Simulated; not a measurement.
# Pt2Se4 sheet: levels of theory, part 2 of 2

Aim: for Pt2Se4 sheet, compare levels of theory; the runs are relaxing the atoms and single point.

DFT PBE+D3(BJ), scalar-relativistic, plane waves, PAW, and further levels as typed in the inputs. The steps go on from the part before.

### Step 5. Single point: r2SCAN

It takes the final geometry of step 2.

input.yaml reads:

```yaml
crystal:
  lattice:
    - [3.727, 0.0, 0.0]
    - [-1.8635, 3.2276766799, 0.0]
    - [0.0, 0.0, 39.0999999982]
  atoms:
    - { symbol: Se, position: [0.6666666667, 0.3333333333, 0.2306526627] }
    - { symbol: Pt, position: [0.0, 0.0, 0.2645543091] }
    - { symbol: Se, position: [0.3333333333, 0.6666666667, 0.2976258752] }
    - { symbol: Se, position: [0.6666666667, 0.3333333333, 0.358384355] }
    - { symbol: Pt, position: [0.0, 0.0, 0.3914559211] }
    - { symbol: Se, position: [0.3333333333, 0.6666666667, 0.4253575675] }
  periodic: [true, true, false]
scf:
  occupations: { method: gaussian, width: 0.01 }
  n_extra_bands: 6
output:
  eigenvalues: true
  eigenstates:
    kpoints:
      - [0.0, 0.0, 0.0]
      - [0.025, 0.0, 0.0]
      - [0.05, 0.0, 0.0]
      - [0.075, 0.0, 0.0]
      - [0.1, 0.0, 0.0]
      - [0.125, 0.0, 0.0]
      - [0.15, 0.0, 0.0]
      - [0.175, 0.0, 0.0]
      - [0.2, 0.0, 0.0]
      - [0.225, 0.0, 0.0]
      - [0.25, 0.0, 0.0]
      - [0.275, 0.0, 0.0]
      - [0.3, 0.0, 0.0]
      - [0.325, 0.0, 0.0]
      - [0.35, 0.0, 0.0]
      - [0.375, 0.0, 0.0]
      - [0.4, 0.0, 0.0]
      - [0.425, 0.0, 0.0]
      - [0.45, 0.0, 0.0]
      - [0.475, 0.0, 0.0]
      - [0.5, 0.0, 0.0]
      - [0.016667, 0.016667, 0.0]
      - [0.033333, 0.033333, 0.0]
      - [0.05, 0.05, 0.0]
      - [0.066667, 0.066667, 0.0]
      - [0.083333, 0.083333, 0.0]
      - [0.1, 0.1, 0.0]
      - [0.116667, 0.116667, 0.0]
      - [0.133333, 0.133333, 0.0]
      - [0.15, 0.15, 0.0]
      - [0.166667, 0.166667, 0.0]
      - [0.183333, 0.183333, 0.0]
      - [0.2, 0.2, 0.0]
      - [0.216667, 0.216667, 0.0]
      - [0.233333, 0.233333, 0.0]
      - [0.25, 0.25, 0.0]
      - [0.266667, 0.266667, 0.0]
      - [0.283333, 0.283333, 0.0]
      - [0.3, 0.3, 0.0]
      - [0.316667, 0.316667, 0.0]
      - [0.333333, 0.333333, 0.0]
    top_band: c6
    e_range: [-2.5, 4.0]
  write_density: true
  write_potential: true
  elf: true
  volumetric_format: npy
kpoints:
  mp_grid: { grid: [12, 12, 1] }
hamiltonian:
  xc: r2scan
```

Launch:

```sh
> dft run input.yaml --threads 4 --pin off --max-ram 12288MiB --backend cpu --events-out ev --progress --plain --runs-dir out
```

The log of the run:

```text
[... 38 lines left out ...]
SCF 1 converged in 9 iterations: F = -46988.679279 eV  dr2 = 7.23e-9
NSCF: frozen V_eff on 41 k-points
WARN: The output density's exchange-correlation potential varies sharply where the density is thin. Do not read a vacuum level from v_tot or v_xc, or from such a field of the output density. On a cell that repeats whose density bears no net charge and no dipole along the vacuum's axis use v_es (v_loc + v_h of the components); under efield.dipole_correction with no amplitude use v_es + v_field, which holds any external_charges[].barrier, or the levels of the report's work_function block, which leave it out; under a non-zero efield.amplitude the vacuum is tilted and has no level; on a cell that repeats and bears such a dipole with no correction it is tilted too, and efield.dipole_correction with no amplitude gives each side of its ramp a level where efield: is served; in a cell that repeats whose density bears a net charge (total_charge, or a fill off its count) it is curved and has none; of a slab under crystal.periodic whose density bears no net charge use v_es, which has a level on each side, short of where the two are joined; of another it falls or rises all the way out and has none; of a slab beside external_charges read slab_vacuum_level instead, which it has where they leave it neutral. The grid or the basis barely resolves most such structure, and the values can differ between equally converged runs; as a rule a tighter scf.convergence.dr2_threshold does not remove it. Where the density itself ripples (under the LDA too) a higher basis.ecutwfc lessens it. The files hold the spikes' plane waves up to the density's cutoff. Files: v_tot_of_output_density and the like, and their columns of v_z.tsv (output.write_potential); v_xc_of_output_density and the like, and their columns of v_comp_z.tsv (output.write_potential_components). Measured: with its Gaussian average of σ = 0.25 Å subtracted twice, the exchange-correlation potential is over 0.1 eV at 15960 of the grid points where the equally averaged density (valence and model cores) is under 1e-3 e/Å³, and 0.305 eV at the most among them, at an averaged density of 4.6e-10 e/Å³. The input density's (outcome.potential() and, of a run that writes arrays, v_tot and v_xc) is over 0.1 eV, so measured, at 731 points of its own thin density, 0.192 eV at the most. See output.write_potential in the manual, Limitations
SCF converged after 9 iterations
Free energy (F): -46988.679279 eV
Harris-Foulkes:  -46988.679279 eV  (|F-HF|=1.93e-8)
Internal energy: -46988.679279 eV  (E = F + TS)
E sigma→0 (E₀):  -46988.679279 eV
Fermi energy:    -4.846675 eV
--- Per-component energies (eV) ---
  E_band       = -3799.005642
  E_kinetic    = 1747.657090
  E_local      = -511424.338140  (includes V_loc(G=0)·N_el)
  E_nonlocal   = -1975.708383
  E_hartree    = 254330.165387
  E_xc         = -893.023571
  E_vxc        = -1098.366255  (∫ρ·V_xc dr)
  E_paw        = -26662.153946  (= ΣΔE_a)
  E_vpaw       = 227.052356  (= ΣTr[D̂ρ^β])
  E_aug_tail   = -0.000543  (compensation charges beyond the density's cutoff)
  E_vtau       = 64.395781  (kinetic-family band-sum trace: ∫τ·v_τ [+ j·A + Jᵃ·Aᵃ] dr)
  E_ewald      = 237896.244897
  E_core_change = -7.522070  (= ΣΔE_core)
  E_smearing   = -0.000000  (= −TS)
  E_closure    = 0.000000  (closes the sum)
  Σ components = -46988.679279   (vs F -46988.679279, Δ=0.00e0)
--- Band table (eV; the first three rows and the last of 19) ---
  k-point 0: bands = ["-106.5553", "-106.5553", "-60.1682", "-60.1682", "-60.1682", "-60.1682", "-60.1043", "-60.1042", "-54.3466", "-54.3466", "-54.3460", "-54.3460", "-54.3269", "-54.3269", "-54.3247", "-54.3247", "-54.3165", "-54.3159", "-54.1281", "-54.1281", "-54.1281", "-54.1281", "-54.0938", "-54.0938", "-54.0938", "-54.0938", "-54.0793", "-54.0793", "-20.9217", "-20.4258", "-19.0400", "-18.3937", "-11.8791", "-11.3418", "-11.3418", "-11.2983", "-11.2983", "-10.8378", "-9.0339", "-9.0339", "-9.0129", "-9.0129", "-7.6954", "-7.2293", "-7.0373", "-6.3216", "-6.3216", "-6.0032", "-6.0032", "-5.2753", "-3.2267", "-3.2267", "-2.6931", "-2.6931", "-0.5945", "-0.5277"]
  k-point 1: bands = ["-106.5553", "-106.5553", "-60.1689", "-60.1689", "-60.1684", "-60.1684", "-60.1042", "-60.1042", "-54.3466", "-54.3465", "-54.3460", "-54.3459", "-54.3269", "-54.3269", "-54.3248", "-54.3247", "-54.3165", "-54.3159", "-54.1282", "-54.1282", "-54.1281", "-54.1281", "-54.0938", "-54.0938", "-54.0937", "-54.0937", "-54.0793", "-54.0793", "-20.8441", "-20.3492", "-19.0297", "-18.4146", "-11.8401", "-11.3554", "-11.2977", "-11.2954", "-11.2469", "-10.7422", "-9.1526", "-9.1069", "-9.1033", "-9.0668", "-7.7699", "-7.5561", "-7.0256", "-6.4103", "-6.3228", "-6.1087", "-5.9943", "-5.0495", "-3.6105", "-3.3559", "-3.1655", "-2.7760", "-0.3227", "-0.1898"]
  k-point 2: bands = ["-106.5552", "-106.5552", "-60.1709", "-60.1709", "-60.1689", "-60.1689", "-60.1040", "-60.1040", "-54.3466", "-54.3465", "-54.3460", "-54.3458", "-54.3270", "-54.3269", "-54.3249", "-54.3245", "-54.3164", "-54.3158", "-54.1282", "-54.1282", "-54.1280", "-54.1280", "-54.0938", "-54.0938", "-54.0937", "-54.0937", "-54.0792", "-54.0792", "-20.6205", "-20.1301", "-19.0013", "-18.4742", "-11.7844", "-11.3392", "-11.1836", "-11.1806", "-11.1100", "-10.5505", "-9.5875", "-9.4458", "-9.2468", "-9.1798", "-8.1629", "-8.0361", "-6.8688", "-6.4759", "-6.4121", "-6.1894", "-6.0496", "-5.3884", "-4.0686", "-3.7273", "-3.5836", "-2.9353", "0.1593", "0.1918"]
  k-point 18: bands = ["-106.5550", "-106.5550", "-60.1761", "-60.1761", "-60.1760", "-60.1760", "-60.1033", "-60.1032", "-54.3465", "-54.3463", "-54.3463", "-54.3453", "-54.3280", "-54.3255", "-54.3255", "-54.3244", "-54.3158", "-54.3158", "-54.1281", "-54.1281", "-54.1277", "-54.1277", "-54.0940", "-54.0940", "-54.0934", "-54.0934", "-54.0790", "-54.0790", "-19.0592", "-19.0592", "-18.7608", "-18.7608", "-11.7868", "-11.3913", "-11.3913", "-11.3184", "-10.9854", "-10.9854", "-9.6432", "-9.6432", "-9.5178", "-9.5178", "-8.8503", "-8.7089", "-8.7056", "-7.9269", "-7.3646", "-7.3646", "-6.8934", "-6.8934", "-4.4656", "-4.4656", "-3.3144", "-3.3144", "-0.1391", "1.2319"]
```

It took 34 s on 4 threads of Intel Xeon Platinum 8488C (Sapphire Rapids), shared host; peak memory 2.3 GiB.

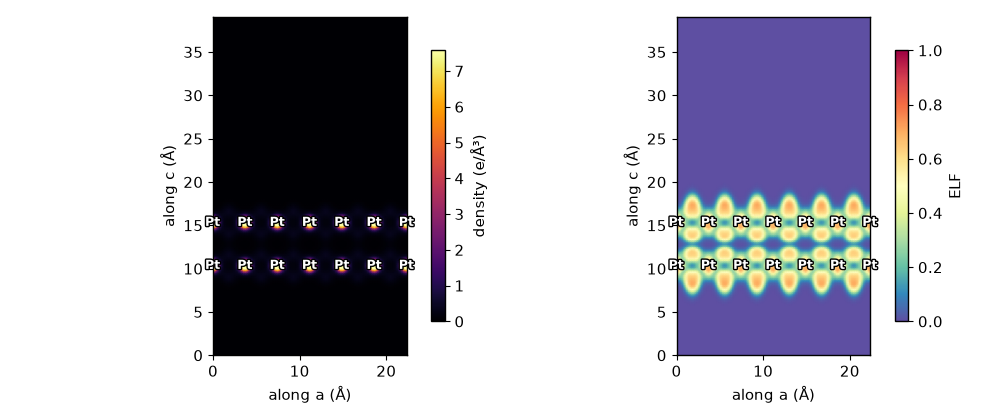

Density (left) and ELF (right) in a lattice plane of the grid's cell (edges 3.73 and 39.10 Å, at 0.000 of the third edge), which holds Pt. Only atoms in the plane are labelled; the density scale stops at 7.58 e/Å³. Both are smooth fields of the valence electrons: close to the nuclei they are not physical.

Outside the cores ELF peaks at 0.90 beside Se, off the lines to its neighbours, 0.9 Å from Se; 0.81 on the Se–Pt line, 0.8 Å from Se.

### Step 6. Single point: PBE with spin-orbit coupling

It takes the final geometry of step 2.

input.yaml: that of step 5 with these lines changed.

```diff
@@ -15,3 +15,3 @@
   occupations: { method: gaussian, width: 0.01 }
-  n_extra_bands: 6
+  n_extra_bands: 8
 output:
@@ -63,6 +63,2 @@
     e_range: [-2.5, 4.0]
-  write_density: true
-  write_potential: true
-  elf: true
-  volumetric_format: npy
 kpoints:
@@ -70,2 +66,6 @@
 hamiltonian:
-  xc: r2scan
+  xc: pbe
+  pseudopotentials: { kind: paw_fr }
+magnetization:
+  noncollinear: true
+  spin_orbit: true
```

Launch:

```sh
> dft run input.yaml --threads 4 --pin off --max-ram 12288MiB --backend cpu --events-out ev --progress --plain --runs-dir out
```

The log of the run (excerpt; [...] marks lines left out):

```text
[...]
NSCF: frozen V_eff on 41 k-points
SCF converged after 10 iterations
Magnetization: |M| = 0.0000 μB,  M = (+0.0000, +0.0000, +0.0000) μB
Absolute magnetization: 0.0000 μB (∫|m|)
  site 0: m = (+0.0000, +0.0000, +0.0000) μB, |m| = 0.0000 μB  (R = 1.04 Å)
  site 1: m = (+0.0000, +0.0000, +0.0000) μB, |m| = 0.0000 μB  (R = 1.04 Å)
  site 2: m = (+0.0000, +0.0000, +0.0000) μB, |m| = 0.0000 μB  (R = 1.04 Å)
  site 3: m = (+0.0000, +0.0000, +0.0000) μB, |m| = 0.0000 μB  (R = 1.04 Å)
  site 4: m = (+0.0000, +0.0000, +0.0000) μB, |m| = 0.0000 μB  (R = 1.04 Å)
  site 5: m = (+0.0000, +0.0000, +0.0000) μB, |m| = 0.0000 μB  (R = 1.04 Å)
Free energy (F): -46994.488413 eV
[...]
E sigma→0 (E₀):  -46994.488413 eV
Fermi energy:    -4.656585 eV
[...]
--- Band table (eV; the first three rows and the last of 19) ---
[...]
```

Wall time 2.8 min (4 threads of Intel Xeon Platinum 8488C (Sapphire Rapids), shared host); peak memory 3.6 GiB.

### Step 7. The runs side by side

This closing draws on all 2 parts.

```
step                         level  energy (eV)  gap on the mesh (eV)     time
   2                    PBE+D3(BJ)   -46926.926                  0.26     30 s
   3                           LDA   -46025.189                  0.20     18 s
   4                           PBE   -46924.614                  0.26     17 s
   5                        r2SCAN   -46988.679                  0.41     34 s
   6  PBE with spin-orbit coupling   -46994.488                  0.27  2.8 min
```

Totals of different systems or levels have different zeros; only balanced differences at one level mean anything.

What this shows: The gap on the mesh runs from 0.20 eV with LDA to 0.41 eV with r2SCAN.
